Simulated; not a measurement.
CH₅Al: nudged elastic band

CH₅Al, computed with RKS PBE0-D4/6-31G*.

It belongs to a series of runs on one base structure; here: band between the two ends.

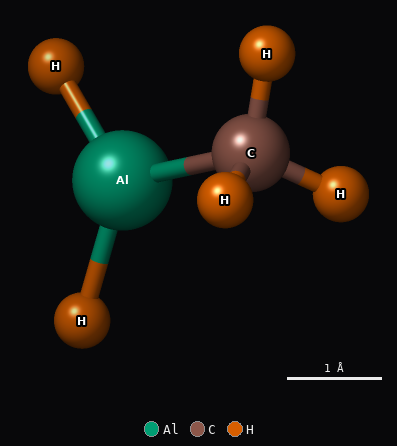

Fig. 1: The structure as given in the input (ball-and-stick view, seen at a tilt). Sticks mark near contacts. Bond lengths as drawn: Al–C 1.96 Å, Al–H 1.60 Å and C–H 1.10 Å.

The input:
```yaml
crystal:
  periodic: [false, false, false]
  atoms:
    - { symbol: Al, position_ang: [0.565152, 0.029492, -0.00081] }
    - { symbol: C, position_ang: [1.086326, -0.032048, 1.887383] }
    - { symbol: H, position_ang: [0.24562, -0.212864, 2.565348] }
    - { symbol: H, position_ang: [1.834994, -0.816192, 2.061713] }
    - { symbol: H, position_ang: [1.561781, 0.911359, 2.189991] }
    - { symbol: H, position_ang: [1.686968, 0.207788, -1.126473] }
    - { symbol: H, position_ang: [-0.961039, -0.087534, -0.461152] }
basis:
  gaussian: { orbitals: "6-31G*" }
hamiltonian:
  xc: pbe0
  dispersion: d4
neb:
  order_check: false
  images: 7
  f_tol: 0.03
  max_iterations: 60
  final_atoms:
    - { symbol: Al, position_ang: [-0.47543359, 0.92853501, -0.80925951] }
    - { symbol: C, position_ang: [1.58438025, -0.13931243, 1.59115202] }
    - { symbol: H, position_ang: [0.57436928, -0.52803484, 1.42008225] }
    - { symbol: H, position_ang: [2.01989592, -0.67733995, 2.43727674] }
    - { symbol: H, position_ang: [1.54701214, 0.92782924, 1.82608425] }
    - { symbol: H, position_ang: [2.20873329, -0.29550418, 0.70739235] }
    - { symbol: H, position_ang: [-1.43915529, -0.21617184, -0.05672809] }
  initial_path:
    images:
      - { positions_ang: [[0.565152, 0.029492, -0.00081], [1.086326, -0.032048, 1.887383], [0.24562, -0.212864, 2.565348], [1.834994, -0.816192, 2.061713], [1.561781, 0.911359, 2.189991], [1.686968, 0.207788, -1.126473], [-0.961039, -0.087534, -0.461152]] }
      - { positions_ang: [[0.42681709, 0.02708666, -0.00302837], [1.16406774, -0.02716649, 1.83057088], [0.28173317, -0.23814214, 2.4280346], [1.91437364, -0.79613272, 2.05433431], [1.5804859, 0.93385571, 2.15336421], [1.7056124, 0.1554036, -0.80016404], [-1.05328793, -0.05490361, -0.54711159]] }
      - { positions_ang: [[0.28848217, 0.02468132, -0.00524675], [1.24180948, -0.02228498, 1.77375877], [0.31784633, -0.26342029, 2.2907212], [1.99375329, -0.77607343, 2.04695563], [1.59919081, 0.95635242, 2.11673742], [1.72425679, 0.10301919, -0.47385508], [-1.14553687, -0.02227322, -0.63307119]] }
      - { positions_ang: [[0.15014726, 0.02227597, -0.00746512], [1.31955123, -0.01740348, 1.71694665], [0.3539595, -0.28869843, 2.1534078], [2.07313293, -0.75601415, 2.03957694], [1.61789571, 0.97884912, 2.08011063], [1.74290119, 0.05063479, -0.14754612], [-1.2377858, 0.01035716, -0.71903078]] }
      - { positions_ang: [[0.01181234, 0.01987063, -0.0096835], [1.39729297, -0.01252197, 1.66013453], [0.39007266, -0.31397657, 2.0160944], [2.15251257, -0.73595486, 2.03219826], [1.63660061, 1.00134583, 2.04348384], [1.76154558, -0.00174961, 0.17876284], [-1.33003474, 0.04298755, -0.80499037]] }
      - { positions_ang: [[-0.10999914, 0.24703673, -0.2095775], [1.44406479, -0.04421958, 1.6428889], [0.43614682, -0.36749114, 1.86709136], [2.11935841, -0.72130113, 2.13346788], [1.61420349, 0.98296668, 1.98913394], [1.87334251, -0.07518826, 0.31092022], [-1.35731487, -0.0218023, -0.6179248]] }
      - { positions_ang: [[-0.23181062, 0.47420282, -0.40947151], [1.49083661, -0.0759172, 1.62564328], [0.48222097, -0.42100571, 1.71808832], [2.08620425, -0.70664741, 2.2347375], [1.59180637, 0.96458753, 1.93478404], [1.98513943, -0.1486269, 0.4430776], [-1.38459501, -0.08659215, -0.43085923]] }
      - { positions_ang: [[-0.35362211, 0.70136892, -0.60936551], [1.53760843, -0.10761481, 1.60839765], [0.52829513, -0.47452028, 1.56908528], [2.05305009, -0.69199368, 2.33600712], [1.56940926, 0.94620838, 1.88043415], [2.09693636, -0.22206554, 0.57523497], [-1.41187515, -0.15138199, -0.24379366]] }
      - { positions_ang: [[-0.47543359, 0.92853501, -0.80925951], [1.58438025, -0.13931243, 1.59115202], [0.57436928, -0.52803484, 1.42008225], [2.01989592, -0.67733995, 2.43727674], [1.54701214, 0.92782924, 1.82608425], [2.20873329, -0.29550418, 0.70739235], [-1.43915529, -0.21617184, -0.05672809]] }
```

Run on 1 thread of Intel Xeon (Sapphire Rapids), 64 GiB of memory available, shared host.

Command:
```bash
dft run input.yaml --threads 1 --pin off --max-ram 2048MiB --backend cpu --events-out ev --progress --plain --runs-dir out
```

What the program printed:
```
Engine: dft, x86_64-unknown-linux-gnu
Functional definition: PBE0
  parameter a = 0.25
  parameter kappa = 0.804
  parameter beta = 0.06672455060314922
  exchange = (1 - a)*pbe_x(kappa = kappa, mu = beta*pi^2/3) + a*exact_x
  correlation = pbe_c(beta = beta)
504 factors; integrals over basis functions are off by at most 6.1e-4 eV
mean field evaluation 1: about -7705.9551 eV, gradient 4.1e1 eV
mean field evaluation 2: about -7704.4668 eV, gradient 4.5e1 eV
mean field evaluation 4: about -7709.9001 eV, gradient 2.7e-1 eV
mean field evaluation 8: about -7709.8979 eV, gradient 9.2e-3 eV
mean field -7709.89790903 eV, -283.3335222002 hartree, gradient 1.4e-5 eV, S^2 0.000000; 0 other end points of the search recorded, 0 dependent functions left out
the calculation of the forces begins
reference -7709.89793824 eV, -283.3335232737 hartree; 12, 12 occupied and 32, 32 virtual orbitals, 504 factors
504 factors; integrals over basis functions are off by at most 4.5e-4 eV
mean field evaluation 16: about -7708.9177 eV, gradient 1.4e0 eV
mean field -7708.91997128 eV, -283.2975836508 hartree, gradient 1.3e-5 eV, S^2 0.000000; 0 other end points of the search recorded, 0 dependent functions left out
[... from here on the field's lines of each further geometry are left out, up to the last ...]
NEB iter   1: max|band force component| = 8.282e0 eV/Å  barrier→ = 5.3890 eV  barrier← = 4.4221 eV  Δτ_max = 0.2000 Å  (259 SCF iters)
NEB iter   2: max|band force component| = 3.577e0 eV/Å  barrier→ = 4.0687 eV  barrier← = 3.1018 eV  Δτ_max = 0.1931 Å  (182 SCF iters)
NEB iter   3: max|band force component| = 1.459e0 eV/Å  barrier→ = 3.4933 eV  barrier← = 2.5263 eV  Δτ_max = 0.2000 Å  (169 SCF iters)
NEB iter   4: max|band force component| = 1.175e0 eV/Å  barrier→ = 3.3323 eV  barrier← = 2.3653 eV  Δτ_max = 0.2000 Å  (169 SCF iters)
NEB iter   5: max|band force component| = 1.424e0 eV/Å  barrier→ = 3.0360 eV  barrier← = 2.0690 eV  Δτ_max = 0.1007 Å  (168 SCF iters)
NEB iter   6: max|band force component| = 7.797e-1 eV/Å  barrier→ = 2.7938 eV  barrier← = 1.8269 eV  Δτ_max = 0.1004 Å  (160 SCF iters)
NEB iter   7: max|band force component| = 1.807e0 eV/Å  barrier→ = 2.8818 eV  barrier← = 1.9148 eV  CI = image 4  Δτ_max = 0.1030 Å  (161 SCF iters)
NEB iter   8: max|band force component| = 7.409e-1 eV/Å  barrier→ = 3.1392 eV  barrier← = 2.1722 eV  CI = image 4  Δτ_max = 0.1860 Å  (159 SCF iters)
NEB iter   9: max|band force component| = 4.006e-1 eV/Å  barrier→ = 3.1450 eV  barrier← = 2.1780 eV  CI = image 4  Δτ_max = 0.0806 Å  (164 SCF iters)
NEB iter  10: max|band force component| = 2.536e-1 eV/Å  barrier→ = 3.1268 eV  barrier← = 2.1599 eV  CI = image 4  Δτ_max = 0.1972 Å  (153 SCF iters)
NEB iter  11: max|band force component| = 3.471e-1 eV/Å  barrier→ = 3.1181 eV  barrier← = 2.1511 eV  CI = image 4  Δτ_max = 0.0873 Å  (168 SCF iters)
NEB iter  12: max|band force component| = 1.805e-1 eV/Å  barrier→ = 3.1150 eV  barrier← = 2.1481 eV  CI = image 4  Δτ_max = 0.0744 Å  (153 SCF iters)
NEB iter  13: max|band force component| = 2.717e-1 eV/Å  barrier→ = 3.1122 eV  barrier← = 2.1452 eV  CI = image 4  Δτ_max = 0.0308 Å  (150 SCF iters)
NEB iter  14: max|band force component| = 1.078e-1 eV/Å  barrier→ = 3.1104 eV  barrier← = 2.1435 eV  CI = image 4  Δτ_max = 0.0348 Å  (148 SCF iters)
NEB iter  15: max|band force component| = 6.216e-2 eV/Å  barrier→ = 3.1101 eV  barrier← = 2.1431 eV  CI = image 4  Δτ_max = 0.0287 Å  (145 SCF iters)
NEB iter  16: max|band force component| = 4.389e-2 eV/Å  barrier→ = 3.1097 eV  barrier← = 2.1428 eV  CI = image 4  Δτ_max = 0.0110 Å  (145 SCF iters)
the calculation of the forces begins
reference -7708.91111013 eV, -283.2972580096 hartree; 12, 12 occupied and 32, 32 virtual orbitals, 505 factors
504 factors; integrals over basis functions are off by at most 4.9e-4 eV
mean field -7706.78493873 eV, -283.2191226519 hartree, gradient 9.6e-6 eV, S^2 0.000000; 1 other end points of the search recorded, 0 dependent functions left out
the calculation of the forces begins
reference -7706.78496375 eV, -283.2191235712 hartree; 12, 12 occupied and 32, 32 virtual orbitals, 504 factors
NEB iter  17: max|band force component| = 2.251e-2 eV/Å  barrier→ = 3.1096 eV  barrier← = 2.1427 eV  CI = image 4  Δτ_max = 0.0000 Å  (282 SCF iters)
```

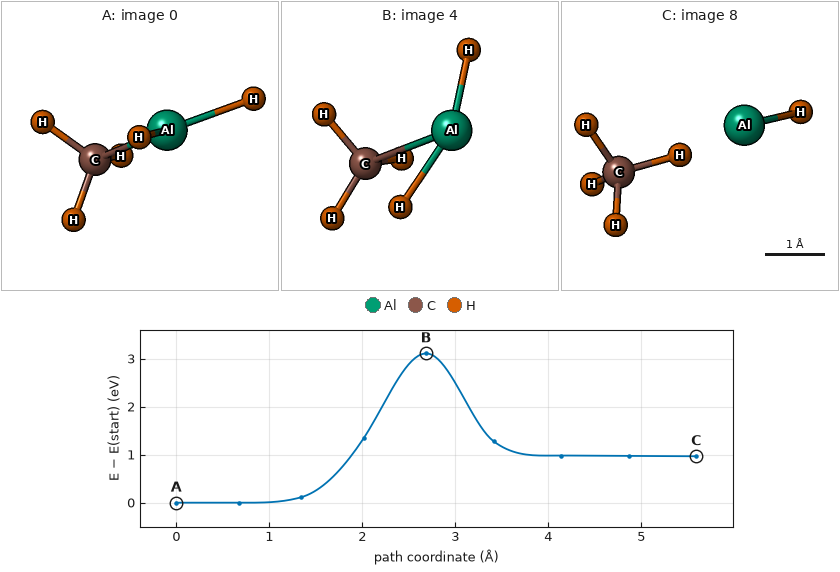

Fig. 2: Images of the last band (counted from 0; ball-and-stick, seen at a tilt) above the energy along the path; the line is a cubic interpolation that uses the forces. The highest image is number 4, 3.110 eV above the start and 2.143 eV above the end (the climbing image); the end lies 0.967 eV above the start. The path is 5.59 Å long. The band converged in 17 iterations.

```
Total energy: -7706.85333388 eV, -283.2216361271 hartree
Atom 0 at     0.423705    -0.041322    -0.515151 Å, force    -0.003014    -0.000267     0.002571 eV/Å
Atom 1 at     1.164110    -0.028401     1.623998 Å, force    -0.005374     0.004008    -0.001563 eV/Å
Atom 2 at     0.417002    -0.658832     2.120679 Å, force     0.001505    -0.001058    -0.000744 eV/Å
Atom 3 at     2.161432    -0.333435     1.950444 Å, force     0.002486    -0.000680     0.003431 eV/Å
Atom 4 at     1.009867     1.024823     1.888722 Å, force    -0.000655     0.000821     0.002930 eV/Å
Atom 5 at     1.835215    -0.447650     0.073734 Å, force     0.005146    -0.003834    -0.005622 eV/Å
Atom 6 at    -0.991529     0.484819    -0.026425 Å, force    -0.000095     0.001010    -0.001003 eV/Å
Dipole moment:    -0.024557     0.028504     0.169709 e Å
this run last wrote the band of iteration 17 to [file]
```

The last band as extended XYZ (Å, eV, eV/Å):
```
7
Properties=species:S:1:pos:R:3:forces:R:3 image=0 energy=-7709.96295
Al    0.5652    0.0295   -0.0008    0.0109   0.0065  -0.0080
C     1.0863   -0.0320    1.8874    0.0008   0.0050   0.0072
H     0.2456   -0.2129    2.5653    0.0024   0.0018  -0.0054
H     1.8350   -0.8162    2.0617   -0.0010   0.0008   0.0028
H     1.5618    0.9114    2.1900   -0.0071  -0.0108  -0.0039
H     1.6870    0.2078   -1.1265   -0.0046  -0.0015   0.0007
H    -0.9610   -0.0875   -0.4612   -0.0014  -0.0018   0.0066
7
Properties=species:S:1:pos:R:3:forces:R:3 image=1 energy=-7709.96291
Al    0.5822    0.0073   -0.0062   -0.0004   0.0036   0.0004
C     1.0963   -0.0300    1.8847   -0.0011  -0.0008  -0.0022
H     0.3129   -0.4583    2.5206    0.0004  -0.0001   0.0007
H     2.0239   -0.5870    2.0576    0.0006  -0.0004   0.0009
H     1.2695    0.9927    2.2495    0.0000   0.0000   0.0000
H     1.6810   -0.1309   -1.1590    0.0002  -0.0012   0.0000
H    -0.9460    0.2063   -0.4314    0.0003  -0.0011   0.0001
7
Properties=species:S:1:pos:R:3:forces:R:3 image=2 energy=-7709.84882
Al    0.5568   -0.0081   -0.0221    0.0882  -0.0150   0.1572
C     1.0836    0.0083    1.8336   -0.0308   0.0038   0.1680
H     0.4350   -0.6504    2.4213    0.0068   0.0388   0.2051
H     2.1206   -0.3225    1.9479   -0.0174   0.0201   0.0944
H     0.9883    1.0205    2.2413    0.0012   0.0179   0.2182
H     1.7769   -0.4713   -0.9226   -0.1590  -0.0042  -0.5654
H    -0.9414    0.4235   -0.3833    0.1109  -0.0614  -0.2774
7
Properties=species:S:1:pos:R:3:forces:R:3 image=3 energy=-7708.61855
Al    0.4977   -0.0204   -0.1610    0.3835   0.0438   1.6774
C     1.0894    0.0014    1.6937   -0.3619   0.1425   0.3656
H     0.4131   -0.6544    2.2467   -0.1157   0.1415   0.6257
H     2.1242   -0.3111    1.8945   -0.2401   0.0469  -0.2175
H     0.9686    1.0341    2.0320   -0.1268   0.0900   0.6207
H     1.9441   -0.4963   -0.4044    0.5071  -0.3905  -2.2285
H    -1.0173    0.4467   -0.1856   -0.0461  -0.0742  -0.8433
7
Properties=species:S:1:pos:R:3:forces:R:3 image=4 energy=-7706.85331
Al    0.4237   -0.0413   -0.5152   -0.0030  -0.0003   0.0026
C     1.1641   -0.0284    1.6240   -0.0054   0.0040  -0.0016
H     0.4170   -0.6588    2.1207    0.0015  -0.0011  -0.0007
H     2.1614   -0.3334    1.9504    0.0025  -0.0007   0.0034
H     1.0099    1.0248    1.8887   -0.0007   0.0008   0.0029
H     1.8352   -0.4476    0.0737    0.0051  -0.0038  -0.0056
H    -0.9915    0.4848   -0.0264   -0.0001   0.0010  -0.0010
7
Properties=species:S:1:pos:R:3:forces:R:3 image=5 energy=-7708.68482
Al    0.2471    0.0584   -0.8842   -0.4000   0.0615  -0.9312
C     1.3235   -0.1031    1.5812    0.3759  -0.1271  -0.0770
H     0.5140   -0.7472    1.9474    0.1771  -0.0422  -0.3533
H     2.2527   -0.3656    2.0783    0.1859  -0.0217   0.3943
H     1.0588    0.9356    1.8144    0.1497  -0.1042  -0.3186
H     1.6383   -0.2847    0.4938   -0.4857   0.2208   1.1226
H    -1.0146    0.5066    0.0851   -0.0029   0.0130   0.1632
7
Properties=species:S:1:pos:R:3:forces:R:3 image=6 energy=-7708.98024
Al   -0.1789    0.3475   -1.2360   -0.0103   0.0025  -0.0102
C     1.4845   -0.1680    1.6631    0.0025  -0.0023   0.0064
H     0.6917   -0.8931    1.8598    0.0032  -0.0005  -0.0012
H     2.3621   -0.4059    2.2689    0.0022  -0.0003   0.0063
H     1.1258    0.8337    1.9105    0.0031  -0.0006  -0.0012
H     1.7797   -0.2108    0.6070    0.0040  -0.0004   0.0039
H    -1.2452    0.4966    0.0427   -0.0048   0.0016  -0.0040
7
Properties=species:S:1:pos:R:3:forces:R:3 image=7 energy=-7708.98614
Al   -0.3438    0.6936   -1.0705   -0.0021   0.0042   0.0021
C     1.5611   -0.1652    1.6246    0.0008  -0.0050  -0.0025
H     0.6509   -0.7697    1.5854   -0.0029   0.0060  -0.0015
H     2.2364   -0.5810    2.3766   -0.0035  -0.0022   0.0033
H     1.3058    0.8616    1.9007    0.0040   0.0033  -0.0033
H     2.0687   -0.1721    0.6552    0.0080   0.0003   0.0025
H    -1.4592    0.1330    0.0439   -0.0044  -0.0065  -0.0005
7
Properties=species:S:1:pos:R:3:forces:R:3 image=8 energy=-7708.99601
Al   -0.4754    0.9285   -0.8093    0.0023   0.0043  -0.0023
C     1.5844   -0.1393    1.5912   -0.0003   0.0003   0.0000
H     0.5744   -0.5280    1.4201   -0.0003   0.0002   0.0002
H     2.0199   -0.6773    2.4373    0.0008  -0.0001   0.0007
H     1.5470    0.9278    1.8261   -0.0001  -0.0002  -0.0005
H     2.2087   -0.2955    0.7074   -0.0004  -0.0007  -0.0001
H    -1.4392   -0.2162   -0.0567   -0.0020  -0.0039   0.0020
```

Key numbers:

| quantity | value |
| --- | --- |
| outcome | converged |
| highest image above the start | 3.110 eV |
| highest image above the end | 2.143 eV |
| wall time | 1.8 min |
| peak memory | 0.11 GiB |

Remarks:

Whether the highest image is a saddle point, and of what order, was not checked.
